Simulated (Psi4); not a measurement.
**Single-point calculation of GeH4O2**

- system: GeH4O2
- method: PBE0/def2-SVP, RKS, dispersion D4 (Psi4 1.11)

The geometry comes from this level: PBE0-D4/def2-TZVP.

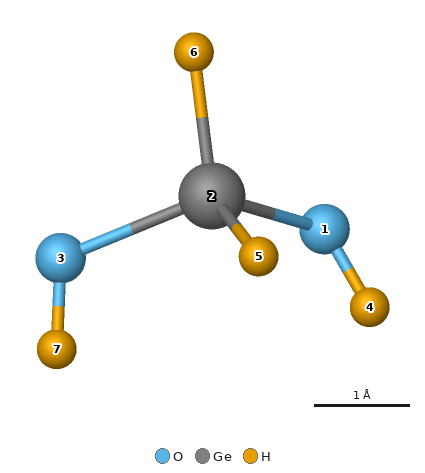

Fig. 1: The structure (ball-and-stick view, seen at a tilt; atoms are numbered from 1 in the order of the input). Sticks mark near contacts.

### Key numbers

```json
{"quantity": "outcome", "value": "converged"}
{"quantity": "total energy", "value": "−2229.087615 hartree"}
{"quantity": "dispersion energy", "value": "−0.002916 hartree"}
{"quantity": "basis functions", "value": "80"}
{"quantity": "HOMO", "value": "−8.50 eV"}
{"quantity": "LUMO", "value": "0.84 eV"}
{"quantity": "dipole moment", "value": "2.69 D"}
{"quantity": "hardware", "value": "1 thread of AMD EPYC 7571, 32 GiB of memory available, shared host"}
{"quantity": "wall time", "value": "13 s"}
{"quantity": "peak memory", "value": "0.53 GiB"}
```

### The input (calc.py)
```python
import psi4

psi4.set_memory(1600000000)
psi4.set_num_threads(1)
psi4.set_output_file('output.dat', False)

molecule = psi4.geometry("""
0 1
O     -1.491300    -0.416000    -0.173900
Ge     0.023500     0.377000     0.305300
O      1.347400    -0.798900     0.400600
H     -1.634900    -0.418700    -1.122100
H      0.363400     1.460500    -0.739100
H     -0.172500     0.863100     1.737300
H      1.625600    -1.135200    -0.453800
symmetry c1
""")

psi4.set_options({
    'basis': 'def2-SVP',
    'reference': 'rks',
})

E, wfn = psi4.energy("pbe0-d4", molecule=molecule, return_wfn=True)
print(f'pbe0-d4 energy: {E:.10f} Eh')
for k, v in sorted(psi4.core.scalar_variables().items()):
    print(f'{k:45s} {v:18.10f}')
```

Run as:
```bash
python calc.py
```

### What the program printed
```
Psi4 1.11 release

   => Loading Basis Set <=

    Name: DEF2-SVP
    Role: ORBITAL
    Keyword: BASIS

   => PBE0-D4(BJ,EEQ)ATM: Empirical Dispersion <=

        a1 =       0.400856
        a2 =       5.029288
       alp =      16.000000
        s6 =       1.000000
        s8 =       1.200655
        s9 =       1.000000
        ga =       3.000000
        gc =       2.000000
        wf =       6.000000

         ---------------------------------------------------------
                                   SCF
                              RKS Reference
                        1 Threads,   1525 MiB Core
         ---------------------------------------------------------

  ==> Geometry <==

    Molecular point group: c1
    Full point group: C1

    Geometry (in Angstrom), charge = 0, multiplicity = 1:

       Center              X                  Y                   Z               Mass
    ------------   -----------------  -----------------  -----------------  -----------------
         O           -1.487830002685    -0.499787446457    -0.406858202010    15.994914619570
         GE           0.026969997315     0.293212553543     0.072341797990    73.921177761000
         O            1.350869997315    -0.882687446457     0.167641797990    15.994914619570
         H           -1.631430002685    -0.502487446457    -1.355058202010     1.007825032230
         H            0.366869997315     1.376712553543    -0.972058202010     1.007825032230
         H           -0.169030002685     0.779312553543     1.504341797990     1.007825032230
         H            1.629069997315    -1.218987446457    -0.686758202010     1.007825032230

  Running in c1 symmetry.

  Rotational constants: A =      0.52319  B =      0.21391  C =      0.16596 [cm^-1]
  Rotational constants: A =  15684.97755  B =   6412.89927  C =   4975.47637 [MHz]
  Nuclear repulsion =  219.679499594560724

  Charge       = 0
  Multiplicity = 1
  Electrons    = 52
  Nalpha       = 26
  Nbeta        = 26

  ==> Algorithm <==

  SCF Algorithm Type is DF.
  DIIS enabled.
  MOM disabled.
  Fractional occupation disabled.
  Guess Type is SAD.
  Energy threshold   = 1.00e-06
  Density threshold  = 1.00e-06
  Integral threshold = 1.00e-12

  ==> Primary Basis <==

  Basis Set: DEF2-SVP
    Blend: DEF2-SVP
    Number of shells: 36
    Number of basis functions: 80
    Number of Cartesian functions: 85
    Spherical Harmonics?: true
    Max angular momentum: 2

  ==> DFT Potential <==

   => LibXC <=

    Version 7.1.2

   => Composite Functional: PBE0-D4BJEEQATM <=

    PBE0-d4bjeeqatm Hyb-GGA Exchange-Correlation Functional

    Deriv               =              1
    GGA                 =           TRUE
    Meta                =          FALSE

    Exchange Hybrid     =           TRUE
    MP2 Hybrid          =          FALSE

   => Exchange Functionals <=

    0.7500   Perdew, Burke & Ernzerhof

   => Exact (HF) Exchange <=

    0.2500               HF

   => Correlation Functionals <=

    1.0000   Perdew, Burke & Ernzerhof

   => LibXC Density Thresholds  <==

    XC_HYB_GGA_XC_PBEH:  1.00E-15

   => Molecular Quadrature <=

    Radial Scheme          =       TREUTLER
    Pruning Scheme         =           NONE
    Nuclear Scheme         =       TREUTLER

    Blocking Scheme        =         OCTREE
    BS radius alpha        =              1
    Pruning alpha          =              1
    Radial Points          =             75
    Spherical Points       =            302
    Total Points           =         152289
    Total Blocks           =           1197
    Max Points             =            256
    Max Functions          =             79
    Weights Tolerance      =       1.00E-15

   => Loading Basis Set <=

    Name: (DEF2-SVP AUX)
    Role: JKFIT
    Keyword: DF_BASIS_SCF

  ==> Integral Setup <==

  DFHelper Memory: AOs need 0.027 GiB; user supplied 0.843 GiB.
  SCF_SUBTYPE=INCORE selected. In-core MEM_DF algorithm will be used.
  Using in-core AOs.

  ==> MemDFJK: Density-Fitted J/K Matrices <==

    J tasked:                   Yes
    K tasked:                   Yes
    wK tasked:                   No
    Memory [MiB]:               863
    Algorithm:                 Core
    Schwarz Cutoff:           1E-12
    Mask sparsity (%):       0.5000
    Fitting Condition:        1E-10

   => Auxiliary Basis Set <=

  Basis Set: (DEF2-SVP AUX)
    Blend: DEF2-UNIVERSAL-JKFIT
    Number of shells: 134
    Number of basis functions: 492
    Number of Cartesian functions: 637
    Spherical Harmonics?: true
    Max angular momentum: 5

  Cached 100.0% of DFT collocation blocks in 0.274 [GiB].

  Minimum eigenvalue in the overlap matrix is 2.1281281236E-02.
  Reciprocal condition number of the overlap matrix is 5.0650898438E-03.
    Using symmetric orthogonalization.

  ==> Pre-Iterations <==

  SCF Guess: Superposition of Atomic Densities via on-the-fly atomic UHF (no occupation information).

   -------------------------
    Irrep   Nso     Nmo
   -------------------------
     A         80      80
   -------------------------
    Total      80      80
   -------------------------

  ==> Iterations <==

                           Total Energy        Delta E     RMS |[F,P]|

   @DF-RKS iter SAD: -2225.50275455227120   -2.22550e+03   0.00000e+00
   @DF-RKS iter   1: -2227.75297939603706   -2.25022e+00   2.99403e-02 DIIS/ADIIS
   @DF-RKS iter   2: -2226.45267865631968    1.30030e+00   4.97169e-02 DIIS/ADIIS
   @DF-RKS iter   3: -2229.07382897999059   -2.62115e+00   2.92648e-03 DIIS/ADIIS
   @DF-RKS iter   4: -2229.08301477788518   -9.18580e-03   1.39666e-03 DIIS/ADIIS
   @DF-RKS iter   5: -2229.08759419019589   -4.57941e-03   8.44142e-05 DIIS
   @DF-RKS iter   6: -2229.08761301023605   -1.88200e-05   2.38056e-05 DIIS
   @DF-RKS iter   7: -2229.08761475016172   -1.73993e-06   1.99041e-06 DIIS
   @DF-RKS iter   8: -2229.08761476291465   -1.27529e-08   7.24813e-07 DIIS
  Energy and wave function converged.

  ==> Post-Iterations <==

   Electrons on quadrature grid:
      Ntotal   =   51.9999643712 ; deviation = -3.563e-05

    Orbital Energies [Eh]
    ---------------------

    Doubly Occupied:

       1A   -399.079376     2A    -49.918542     3A    -44.412935
       4A    -44.412778     5A    -44.412553     6A    -19.204110
       7A    -19.202951     8A     -6.307071     9A     -4.464889
      10A     -4.464271    11A     -4.462623    12A     -1.267669
      13A     -1.264206    14A     -1.259774    15A     -1.258125
      16A     -1.257984    17A     -1.001536    18A     -0.981572
      19A     -0.590532    20A     -0.499918    21A     -0.461341
      22A     -0.392297    23A     -0.358574    24A     -0.351932
      25A     -0.317096    26A     -0.312291

    Virtual:

      27A      0.031015    28A      0.044588    29A      0.068560
      30A      0.116924    31A      0.125173    32A      0.128963
      33A      0.221485    34A      0.308468    35A      0.371781
      36A      0.389051    37A      0.394658    38A      0.454594
      39A      0.483588    40A      0.499665    41A      0.643319
      42A      0.667244    43A      0.747907    44A      0.824843
      45A      0.833564    46A      1.006947    47A      1.044425
      48A      1.052449    49A      1.088968    50A      1.119615
      51A      1.154327    52A      1.215664    53A      1.368969
      54A      1.444106    55A      1.466475    56A      1.523087
      57A      1.545683    58A      1.638488    59A      1.690529
      60A      1.718685    61A      1.761909    62A      1.881317
      63A      1.950964    64A      2.215437    65A      2.257937
      66A      2.424330    67A      2.439070    68A      2.460045
      69A      2.518051    70A      2.659252    71A      2.700094
      72A      2.826850    73A      2.923101    74A      2.940043
      75A      2.992660    76A      2.995763    77A      3.101475
      78A      3.185742    79A      3.725201    80A      3.733935

    Final Occupation by Irrep:
              A
    DOCC [    26 ]
    NA   [    26 ]
    NB   [    26 ]

  @DF-RKS Final Energy: -2229.08761476291465

   => Energetics <=

    Nuclear Repulsion Energy =            219.6794995945607241
    One-Electron Energy =               -3542.0939008421655672
    Two-Electron Energy =                1166.8749836550387045
    DFT Exchange-Correlation Energy =     -73.5452809699347512
    Empirical Dispersion Energy =          -0.0029162004138687
    VV10 Nonlocal Energy =                  0.0000000000000000
    Total Energy =                      -2229.0876147629146544

Computation Completed

Properties will be evaluated at   0.000000,   0.000000,   0.000000 [a0]

Properties computed using the SCF density matrix

 Multipole Moments:

 ------------------------------------------------------------------------------------
     Multipole            Electronic (a.u.)      Nuclear  (a.u.)        Total (a.u.)
 ------------------------------------------------------------------------------------

 L = 1.  Multiply by 2.5417464519 to convert [e a0] to [Debye]
 Dipole X            :          0.1987545           -0.0702225            0.1285320
 Dipole Y            :          2.6806698           -2.3478850            0.3327848
 Dipole Z            :          1.0979145           -2.0944336           -0.9965190
 Magnitude           :                                                    1.0584500

 ------------------------------------------------------------------------------------

	total time  =         11 seconds =       0.18 minutes
```

### Standard output
```
pbe0-d4 energy: -2229.0876147629 Eh
CURRENT ENERGY                                  -2229.0876147629
CURRENT REFERENCE ENERGY                        -2229.0876147629
DD SOLVATION ENERGY                                 0.0000000000
DFT FUNCTIONAL TOTAL ENERGY                     -2229.0846985625
DFT TOTAL ENERGY                                -2229.0876147629
DFT VV10 ENERGY                                     0.0000000000
DFT XC ENERGY                                     -73.5452809699
DISPERSION CORRECTION ENERGY                       -0.0029162004
GRID ELECTRONS ALPHA                               25.9999821856
GRID ELECTRONS BETA                                25.9999821856
GRID ELECTRONS TOTAL                               51.9999643712
NUCLEAR REPULSION ENERGY                          219.6794995946
ONE-ELECTRON ENERGY                             -3542.0939008422
PBE0-D4(BJ,EEQ)ATM DISPERSION CORRECTION ENERGY      -0.0029162004
PCM POLARIZATION ENERGY                             0.0000000000
PE ENERGY                                           0.0000000000
SCF ITERATION ENERGY                            -2229.0876147629
SCF ITERATIONS                                      8.0000000000
SCF TOTAL ENERGY                                -2229.0876147629
TWO-ELECTRON ENERGY                              1166.8749836550
XC GRID RADIAL POINTS                              75.0000000000
XC GRID SPHERICAL POINTS                          302.0000000000
XC GRID TOTAL POINTS                           152289.0000000000
```

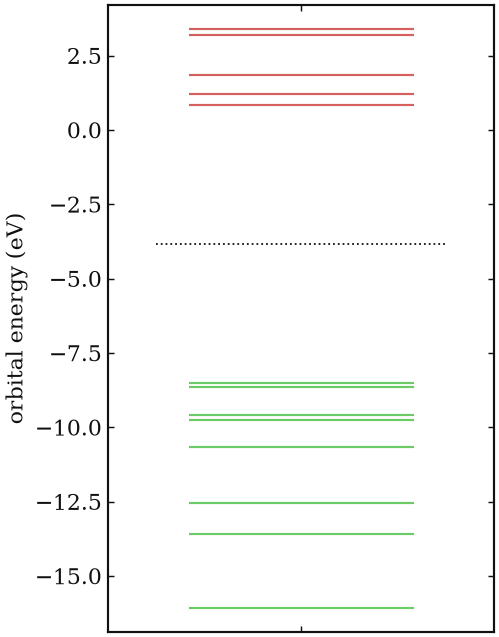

Fig. 2: Orbital energies near the frontier; the dotted line parts filled from empty levels, and levels within 0.02 eV of each other stand side by side. Highest filled −8.50 eV, lowest empty 0.84 eV, 9.34 eV apart.
